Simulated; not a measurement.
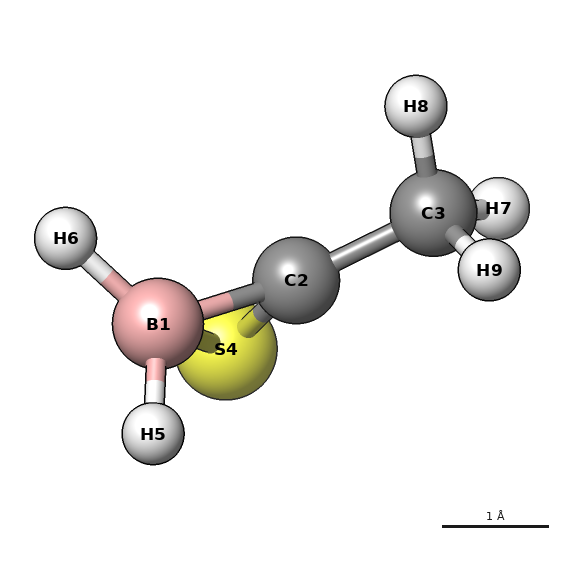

The atoms are numbered. Computed geometry: PBE0-D4/def2-TZVP optimisation. No frequency run is at hand to confirm it as a minimum.

Estimate the angles C2–B1–S4, C2–B1–H5, S4–B1–H5, B1–C2–C3, B1–C2–S4, C3–C2–S4, C2–C3–H7, C2–C3–H8, B1–S4–C2.

```tsv
angle	degrees
C2–B1–S4	49.7
C2–B1–H5	119.0
S4–B1–H5	112.5
B1–C2–C3	144.3
B1–C2–S4	84.6
C3–C2–S4	131.0
C2–C3–H7	113.4
C2–C3–H8	108.7
B1–S4–C2	45.7
```

Timing: a run of the PBE0-D4/def2-TZVP calculation behind this (9 atoms in its input) needed 49 s on 2 threads of Intel Xeon Platinum 8259CL. The host was shared, so the time is rough. The program was a development build.
